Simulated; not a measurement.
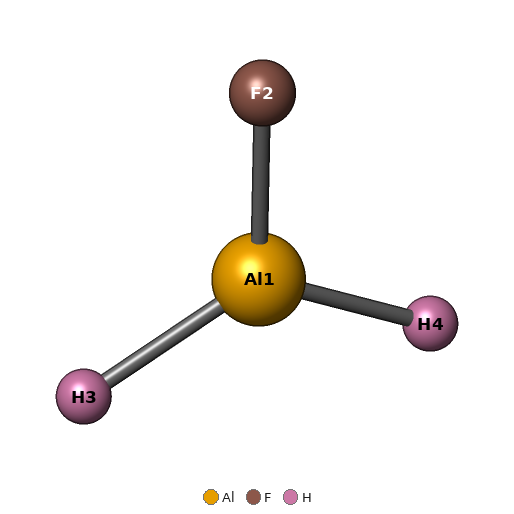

Harmonic vibrations computed with RKS PBE0-D4/def2-TZVP at a stationary point of the same level.

Is this a minimum or a saddle point?

Answer. A minimum: no imaginary frequency, and the lowest mode lies at 550 cm⁻¹.

How many vibrational modes are there, and where do they lie?

Answer. 6 modes: 550, 624, 765, 846, 1962, 1975 cm⁻¹.

Time and hardware: the PBE0-D4/def2-TZVP vibrational analysis behind this (4 atoms in its input) took 4.8 s of wall time on 2 threads of Intel Xeon Platinum 8259CL. The host was shared with other jobs. The program was a development build.
